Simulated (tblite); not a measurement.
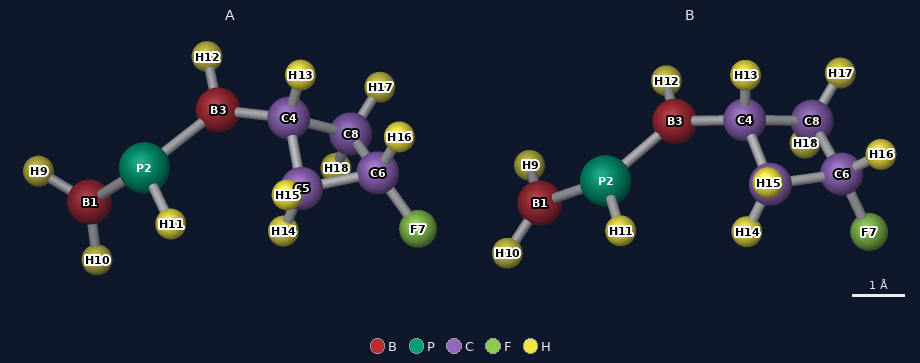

Two geometries of C$_{4}$H$_{10}$B$_{2}$FP, drawn at one scale. One is the start of a relaxation, the other its converged end. Style: ball-and-stick. Shown at a tilt.

Theory: tblite, GFN2-xTB geometry optimisation, gas phase. 

> Which of the two is the end point?

Structure B is the relaxed one. H10 moves most after the best rigid fit: 1.08 Å. Largest moves by element: H 1.08 Å, F 0.49 Å, P 0.38 Å, C 0.31 Å, B 0.24 Å. Among the contacts that change: B1–P2 1.938 → 1.796 Å, P2–B3 1.939 → 1.806 Å, P2–H11 1.453 → 1.375 Å, C4–H13 1.133 → 1.094 Å. Among the angles between lasting bonds that change: B1–P2–B3 110.2° → 124.4°, P2–B3–C4 114.4° → 124.0°, F7–C6–H16 114.3° → 106.2°. Among other motions, torsion angles change about C5–C6 by about 25°, C6–C8 by about 20°. The energy falls by 1.366 eV in 91 geometry steps.

Cost: the GFN2-xTB geometry optimisation behind this (18 atoms in its input) took 1.4 s of wall time on one thread of Intel Xeon at 2.5 GHz, with a peak memory of 0.18 GiB. The host was shared with other jobs, which can slow a run.
